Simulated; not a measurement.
## Nudged elastic band, with input and output: SnH₅F

- system: SnH₅F
- method: RKS PBE0/def2-SVP

It belongs to a series of runs on one base structure; here: band between the two ends. Figures and captions count atoms from 1; the log counts them from 0 in places.

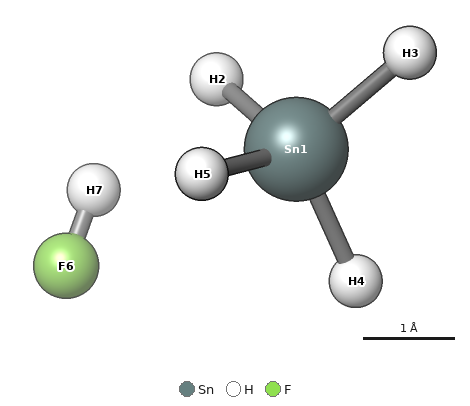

The structure as given in the input (ball-and-stick view, seen at a tilt; atoms are numbered from 1 in the order of the input). Sticks mark near contacts.

Key numbers:

```tsv
quantity	value
outcome	converged
highest image above the start	1.185 eV
highest image above the end	1.349 eV
hardware	1 thread of Intel Xeon @ 2.50GHz (Skylake/Cascade Lake), 32 GiB of memory available, shared host
wall time	9.8 min
peak memory	0.15 GiB
```

Whether the highest image is a saddle point, and of what order, was not checked.

Input:
```yaml
crystal:
  periodic: [false, false, false]
  atoms:
    - { symbol: Sn, position_ang: [0.215906, 0.0, -0.128467] }
    - { symbol: H, position_ang: [0.1075, 0.0, 1.593767] }
    - { symbol: H, position_ang: [1.881626, 0.0, -0.523072] }
    - { symbol: H, position_ang: [-0.527921, 1.410465, -0.732302] }
    - { symbol: H, position_ang: [-0.527921, -1.410465, -0.732302] }
    - { symbol: F, position_ang: [-2.548372, 0.0, 1.498548] }
    - { symbol: H, position_ang: [-1.742119, 0.0, 1.953127] }
basis:
  gaussian: { orbitals: def2-SVP }
hamiltonian:
  xc: pbe0
neb:
  order_check: false
  images: 9
  f_tol: 0.05
  max_iterations: 26
  final_atoms:
    - { symbol: Sn, position_ang: [-0.14302092, 0.0, -0.86679108] }
    - { symbol: H, position_ang: [-0.96593564, 0.0, 3.75361985] }
    - { symbol: H, position_ang: [1.45372585, 0.0, -0.25911257] }
    - { symbol: H, position_ang: [-0.55672104, 1.428715, -1.70590351] }
    - { symbol: H, position_ang: [-0.55672104, -1.428715, -1.70590351] }
    - { symbol: F, position_ang: [-1.28759197, 0.0, 0.71401367] }
    - { symbol: H, position_ang: [-1.08503624, 0.0, 2.99937615] }
  initial_path:
    images:
      - { positions_ang: [[0.215906, 0.0, -0.128467], [0.1075, 0.0, 1.593767], [1.881626, 0.0, -0.523072], [-0.527921, 1.410465, -0.732302], [-0.527921, -1.410465, -0.732302], [-2.548372, 0.0, 1.498548], [-1.742119, 0.0, 1.953127]] }
      - { positions_ang: [[0.17475843, 0.0, -0.10053823], [0.07774088, 0.0, 1.69512223], [1.83824833, 0.0, -0.52398655], [-0.58130007, 1.412332, -0.70348694], [-0.58130007, -1.412332, -0.70348694], [-2.45176861, 0.0, 1.32773072], [-1.6176799, 0.0, 1.9379447]] }
      - { positions_ang: [[0.13361086, 0.0, -0.07260946], [0.04798176, 0.0, 1.79647745], [1.79487067, 0.0, -0.52490109], [-0.63467914, 1.414199, -0.67467187], [-0.63467914, -1.414199, -0.67467187], [-2.35516522, 0.0, 1.15691344], [-1.49324079, 0.0, 1.9227624]] }
      - { positions_ang: [[0.09246329, 0.0, -0.04468069], [0.01822264, 0.0, 1.89783268], [1.751493, 0.0, -0.52581564], [-0.6880582, 1.416066, -0.64585681], [-0.6880582, -1.416066, -0.64585681], [-2.25856183, 0.0, 0.98609616], [-1.36880169, 0.0, 1.9075801]] }
      - { positions_ang: [[0.05131572, 0.0, -0.01675192], [-0.01153648, 0.0, 1.99918791], [1.70811533, 0.0, -0.52673019], [-0.74143727, 1.417933, -0.61704174], [-0.74143727, -1.417933, -0.61704174], [-2.16195844, 0.0, 0.81527888], [-1.24436258, 0.0, 1.8923978]] }
      - { positions_ang: [[0.01016815, 0.0, 0.01117685], [-0.0412956, 0.0, 2.10054314], [1.66473767, 0.0, -0.52764474], [-0.79481634, 1.4198, -0.58822668], [-0.79481634, -1.4198, -0.58822668], [-2.06535505, 0.0, 0.6444616], [-1.11992348, 0.0, 1.8772155]] }
      - { positions_ang: [[-0.02046967, 0.0, -0.16441674], [-0.22622361, 0.0, 2.43115848], [1.6225353, 0.0, -0.4739383], [-0.74719728, 1.421583, -0.81176204], [-0.74719728, -1.421583, -0.81176204], [-1.90980244, 0.0, 0.65837201], [-1.11294603, 0.0, 2.10164763]] }
      - { positions_ang: [[-0.05110748, 0.0, -0.34001032], [-0.41115161, 0.0, 2.76177382], [1.58033294, 0.0, -0.42023187], [-0.69957822, 1.423366, -1.03529741], [-0.69957822, -1.423366, -1.03529741], [-1.75424982, 0.0, 0.67228243], [-1.10596858, 0.0, 2.32607976]] }
      - { positions_ang: [[-0.0817453, 0.0, -0.51560391], [-0.59607962, 0.0, 3.09238916], [1.53813058, 0.0, -0.36652543], [-0.65195916, 1.425149, -1.25883278], [-0.65195916, -1.425149, -1.25883278], [-1.5986972, 0.0, 0.68619284], [-1.09899114, 0.0, 2.55051189]] }
      - { positions_ang: [[-0.11238311, 0.0, -0.6911975], [-0.78100763, 0.0, 3.42300451], [1.49592821, 0.0, -0.312819], [-0.6043401, 1.426932, -1.48236814], [-0.6043401, -1.426932, -1.48236814], [-1.44314459, 0.0, 0.70010326], [-1.09201369, 0.0, 2.77494402]] }
      - { positions_ang: [[-0.14302092, 0.0, -0.86679108], [-0.96593564, 0.0, 3.75361985], [1.45372585, 0.0, -0.25911257], [-0.55672104, 1.428715, -1.70590351], [-0.55672104, -1.428715, -1.70590351], [-1.28759197, 0.0, 0.71401367], [-1.08503624, 0.0, 2.99937615]] }
```

Run as:
```bash
dft run input.yaml --threads 1 --pin off --max-ram 2048MiB --backend cpu --events-out ev --progress --plain --runs-dir out
```

Output:
```
Engine: dft, x86_64-unknown-linux-gnu
Functional definition: PBE0
  parameter a = 0.25
  parameter kappa = 0.804
  parameter beta = 0.06672455060314922
  exchange = (1 - a)*pbe_x(kappa = kappa, mu = beta*pi^2/3) + a*exact_x
  correlation = pbe_c(beta = beta)
781 factors; integrals over basis functions are off by at most 3.7e-4 eV
mean field evaluation 1: about -8622.5209 eV, gradient 2.8e1 eV
mean field evaluation 2: about -8621.9410 eV, gradient 3.6e1 eV
mean field evaluation 4: about -8623.7799 eV, gradient 3.8e-1 eV
mean field evaluation 8: about -8623.7904 eV, gradient 8.4e-4 eV
mean field -8623.79038139 eV, -316.9184511010 hartree, gradient 3.5e-5 eV, S^2 0.000000; 0 other end points of the search recorded, 0 dependent functions left out
the calculation of the forces begins
reference -8623.79040825 eV, -316.9184520882 hartree; 18, 18 occupied and 47, 47 virtual orbitals, 781 factors
782 factors; integrals over basis functions are off by at most 1.0e-3 eV
mean field evaluation 16: about -8623.9200 eV, gradient 2.3e0 eV
mean field -8623.95443772 eV, -316.9244800598 hartree, gradient 8.9e-6 eV, S^2 0.000000; 0 other end points of the search recorded, 0 dependent functions left out
[... from here on the field's lines of each further geometry are left out, up to the last ...]
NEB iter   1: max|band force component| = 4.682e0 eV/Å  barrier→ = 2.7944 eV  barrier← = 2.9584 eV  Δτ_max = 0.2000 Å  (270 SCF iters)
NEB iter   2: max|band force component| = 2.635e0 eV/Å  barrier→ = 1.6617 eV  barrier← = 1.8257 eV  Δτ_max = 0.2000 Å  (249 SCF iters)
NEB iter   3: max|band force component| = 2.530e0 eV/Å  barrier→ = 1.4846 eV  barrier← = 1.6486 eV  Δτ_max = 0.2000 Å  (250 SCF iters)
NEB iter   4: max|band force component| = 1.898e0 eV/Å  barrier→ = 1.4507 eV  barrier← = 1.6148 eV  Δτ_max = 0.2000 Å  (245 SCF iters)
NEB iter   5: max|band force component| = 1.588e0 eV/Å  barrier→ = 1.2322 eV  barrier← = 1.3962 eV  Δτ_max = 0.1784 Å  (245 SCF iters)
NEB iter   6: max|band force component| = 1.231e0 eV/Å  barrier→ = 1.2260 eV  barrier← = 1.3900 eV  Δτ_max = 0.1997 Å  (241 SCF iters)
NEB iter   7: max|band force component| = 4.874e0 eV/Å  barrier→ = 1.5468 eV  barrier← = 1.7109 eV  Δτ_max = 0.0765 Å  (243 SCF iters)
NEB iter   8: max|band force component| = 1.886e0 eV/Å  barrier→ = 1.2254 eV  barrier← = 1.3895 eV  Δτ_max = 0.0732 Å  (229 SCF iters)
NEB iter   9: max|band force component| = 5.741e-1 eV/Å  barrier→ = 1.1683 eV  barrier← = 1.3324 eV  Δτ_max = 0.0202 Å  (223 SCF iters)
NEB iter  10: max|band force component| = 4.905e-1 eV/Å  barrier→ = 1.1583 eV  barrier← = 1.3223 eV  CI = image 3  Δτ_max = 0.0912 Å  (201 SCF iters)
NEB iter  11: max|band force component| = 4.328e-1 eV/Å  barrier→ = 1.1820 eV  barrier← = 1.3461 eV  CI = image 3  Δτ_max = 0.0401 Å  (228 SCF iters)
NEB iter  12: max|band force component| = 4.882e-1 eV/Å  barrier→ = 1.1865 eV  barrier← = 1.3506 eV  CI = image 3  Δτ_max = 0.0204 Å  (227 SCF iters)
NEB iter  13: max|band force component| = 5.959e-2 eV/Å  barrier→ = 1.1857 eV  barrier← = 1.3497 eV  CI = image 3  Δτ_max = 0.0068 Å  (184 SCF iters)
the calculation of the forces begins
reference -8623.95298746 eV, -316.9244267638 hartree; 18, 18 occupied and 47, 47 virtual orbitals, 782 factors
783 factors; integrals over basis functions are off by at most 5.1e-4 eV
mean field evaluation 1152: about -8622.6050 eV, gradient 7.1e-3 eV
mean field -8622.60499315 eV, -316.8748888868 hartree, gradient 9.8e-6 eV, S^2 0.000000; 1 other end points of the search recorded, 0 dependent functions left out
the calculation of the forces begins
reference -8622.60502128 eV, -316.8748899203 hartree; 18, 18 occupied and 47, 47 virtual orbitals, 783 factors
NEB iter  14: max|band force component| = 2.217e-2 eV/Å  barrier→ = 1.1854 eV  barrier← = 1.3494 eV  CI = image 3  Δτ_max = 0.0000 Å  (404 SCF iters)
```

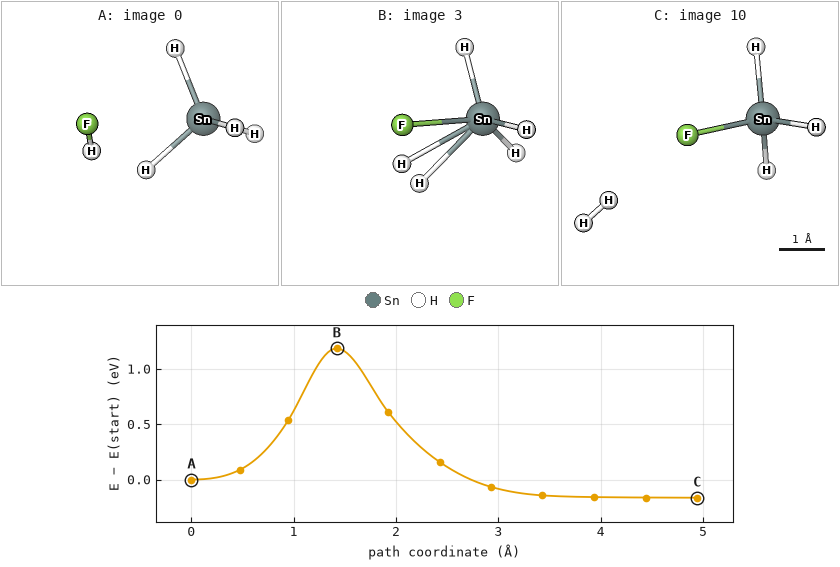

Images of the last band (counted from 0; ball-and-stick, seen at a tilt) above the energy along the path; the line is a cubic interpolation that uses the forces. The highest image is number 3, 1.185 eV above the start and 1.349 eV above the end (the climbing image); the end lies 0.164 eV below the start. The path is 4.94 Å long. The band converged in 14 iterations.

```
Total energy: -8622.60502128 eV, -316.8748899203 hartree
Atom 0 at    -0.209739    -0.000000    -0.146239 Å, force    -0.012691    -0.000000     0.005915 eV/Å
Atom 1 at    -0.043073     0.000000     1.909864 Å, force     0.002008     0.000000     0.004612 eV/Å
Atom 2 at     1.509811     0.000000    -0.004535 Å, force    -0.006395     0.000000     0.002209 eV/Å
Atom 3 at    -0.699075     1.462706    -0.869623 Å, force    -0.002999     0.000218    -0.000254 eV/Å
Atom 4 at    -0.699075    -1.462706    -0.869623 Å, force    -0.002999    -0.000218    -0.000254 eV/Å
Atom 5 at    -2.008850    -0.000000     1.103166 Å, force     0.024766     0.000000    -0.020469 eV/Å
Atom 6 at    -0.991301    -0.000000     1.806288 Å, force    -0.001691    -0.000000     0.008242 eV/Å
Dipole moment:     0.338173     0.000000    -0.238813 e Å
this run last wrote the band of iteration 14 to [file]
```

The last band as extended XYZ (Å, eV, eV/Å):
```
7
Properties=species:S:1:pos:R:3:forces:R:3 image=0 energy=-8623.79038
Sn    0.2159    0.0000   -0.1285   -0.0071   0.0000  -0.0013
H     0.1075    0.0000    1.5938    0.0063   0.0000   0.0039
H     1.8816    0.0000   -0.5231    0.0082   0.0000   0.0027
H    -0.5279    1.4105   -0.7323   -0.0026  -0.0011  -0.0017
H    -0.5279   -1.4105   -0.7323   -0.0026   0.0011  -0.0017
F    -2.5484    0.0000    1.4985   -0.0107   0.0000  -0.0008
H    -1.7421    0.0000    1.9531    0.0085   0.0000  -0.0011
7
Properties=species:S:1:pos:R:3:forces:R:3 image=1 energy=-8623.70271
Sn    0.0973    0.0000   -0.1000    0.1529   0.0000  -0.0034
H     0.0441    0.0000    1.6434    0.0276   0.0000  -0.1016
H     1.7876    0.0000   -0.3268    0.1412   0.0000  -0.2017
H    -0.6201    1.4076   -0.7457    0.0586  -0.0201   0.0675
H    -0.6201   -1.4076   -0.7457    0.0586   0.0201   0.0675
F    -2.3345    0.0000    1.3947   -0.2081   0.0000   0.1258
H    -1.4957    0.0000    1.8094   -0.2309   0.0000   0.0459
7
Properties=species:S:1:pos:R:3:forces:R:3 image=2 energy=-8623.25484
Sn   -0.0530    0.0000   -0.0983    0.5184   0.0000   0.1556
H     0.0200    0.0000    1.7397    0.2006   0.0000  -0.5589
H     1.6435    0.0000   -0.1267    0.4407   0.0000  -0.3988
H    -0.6811    1.4266   -0.8125    0.0599  -0.1184   0.1879
H    -0.6811   -1.4266   -0.8125    0.0599   0.1184   0.1879
F    -2.1164    0.0000    1.2732   -0.3522   0.0000   0.5552
H    -1.2732    0.0000    1.7665   -0.9274   0.0000  -0.1289
7
Properties=species:S:1:pos:R:3:forces:R:3 image=3 energy=-8622.60499
Sn   -0.2097    0.0000   -0.1462   -0.0127   0.0000   0.0059
H    -0.0431    0.0000    1.9099    0.0020   0.0000   0.0046
H     1.5098    0.0000   -0.0045   -0.0064   0.0000   0.0022
H    -0.6991    1.4627   -0.8696   -0.0030   0.0002  -0.0003
H    -0.6991   -1.4627   -0.8696   -0.0030  -0.0002  -0.0003
F    -2.0088    0.0000    1.1032    0.0248   0.0000  -0.0205
H    -0.9913    0.0000    1.8063   -0.0017   0.0000   0.0082
7
Properties=species:S:1:pos:R:3:forces:R:3 image=4 energy=-8623.17882
Sn   -0.3384    0.0000   -0.2539   -0.3205   0.0000  -0.2716
H    -0.0047    0.0000    2.1116    0.1026   0.0000   0.4984
H     1.3625    0.0000    0.1095   -0.3716   0.0000   0.2696
H    -0.6944    1.4922   -0.9769    0.0014   0.0732  -0.2655
H    -0.6944   -1.4922   -0.9769    0.0014  -0.0732  -0.2655
F    -1.9866    0.0000    0.9063    0.0572   0.0000  -0.4760
H    -0.7853    0.0000    2.0097    0.5293   0.0000   0.5106
7
Properties=species:S:1:pos:R:3:forces:R:3 image=5 energy=-8623.63116
Sn   -0.3995    0.0000   -0.3895   -0.0804   0.0000  -0.1750
H     0.0682    0.0000    2.3601    0.0992   0.0000   0.3195
H     1.2067    0.0000    0.2240   -0.2006   0.0000   0.1432
H    -0.6965    1.4874   -1.1578   -0.0061  -0.0059  -0.2319
H    -0.6965   -1.4874   -1.1578   -0.0061   0.0059  -0.2319
F    -1.9402    0.0000    0.8334    0.0605   0.0000  -0.0909
H    -0.6834    0.0000    2.2168    0.1337   0.0000   0.2671
7
Properties=species:S:1:pos:R:3:forces:R:3 image=6 energy=-8623.85686
Sn   -0.3940    0.0000   -0.5114   -0.0155   0.0000  -0.0689
H     0.0181    0.0000    2.6863    0.0193   0.0000   0.1700
H     1.0902    0.0000    0.3366   -0.0671   0.0000   0.0243
H    -0.6351    1.4575   -1.3611   -0.0024  -0.0165  -0.1070
H    -0.6351   -1.4575   -1.3611   -0.0024   0.0165  -0.1070
F    -1.8966    0.0000    0.7396    0.0328   0.0000  -0.0176
H    -0.6888    0.0000    2.4003    0.0353   0.0000   0.1061
7
Properties=species:S:1:pos:R:3:forces:R:3 image=7 energy=-8623.93381
Sn   -0.3542    0.0000   -0.6278   -0.0001   0.0000  -0.0157
H    -0.1458    0.0000    3.0646   -0.0083   0.0000   0.0467
H     1.0674    0.0000    0.3176   -0.0031   0.0000  -0.0113
H    -0.5702    1.4354   -1.5258   -0.0017  -0.0030  -0.0205
H    -0.5702   -1.4354   -1.5258   -0.0017   0.0030  -0.0205
F    -1.8332    0.0000    0.6461    0.0097   0.0000  -0.0038
H    -0.7352    0.0000    2.5806    0.0052   0.0000   0.0250
7
Properties=species:S:1:pos:R:3:forces:R:3 image=8 energy=-8623.94898
Sn   -0.2847    0.0000   -0.7248    0.0007   0.0000  -0.0026
H    -0.4107    0.0000    3.3695   -0.0042   0.0000   0.0077
H     1.1730    0.0000    0.1644    0.0027   0.0000  -0.0053
H    -0.5391    1.4307   -1.6214   -0.0010  -0.0001  -0.0024
H    -0.5391   -1.4307   -1.6214   -0.0010   0.0001  -0.0024
F    -1.6972    0.0000    0.6216    0.0037   0.0000   0.0007
H    -0.8434    0.0000    2.7413   -0.0008   0.0000   0.0043
7
Properties=species:S:1:pos:R:3:forces:R:3 image=9 energy=-8623.95296
Sn   -0.2108    0.0000   -0.8025    0.0005   0.0000  -0.0008
H    -0.6933    0.0000    3.5902   -0.0021   0.0000   0.0018
H     1.3145    0.0000   -0.0345    0.0013   0.0000  -0.0024
H    -0.5363    1.4300   -1.6771   -0.0005   0.0000  -0.0005
H    -0.5363   -1.4300   -1.6771   -0.0005   0.0000  -0.0005
F    -1.5114    0.0000    0.6520    0.0018   0.0000   0.0006
H    -0.9678    0.0000    2.8784   -0.0005   0.0000   0.0018
7
Properties=species:S:1:pos:R:3:forces:R:3 image=10 energy=-8623.95444
Sn   -0.1430    0.0000   -0.8668   -0.0015   0.0000   0.0155
H    -0.9659    0.0000    3.7536   -0.0063   0.0000  -0.0267
H     1.4537    0.0000   -0.2591   -0.0092   0.0000  -0.0058
H    -0.5567    1.4287   -1.7059    0.0003   0.0005   0.0040
H    -0.5567   -1.4287   -1.7059    0.0003  -0.0005   0.0040
F    -1.2876    0.0000    0.7140    0.0102   0.0000  -0.0186
H    -1.0850    0.0000    2.9994    0.0061   0.0000   0.0277
```
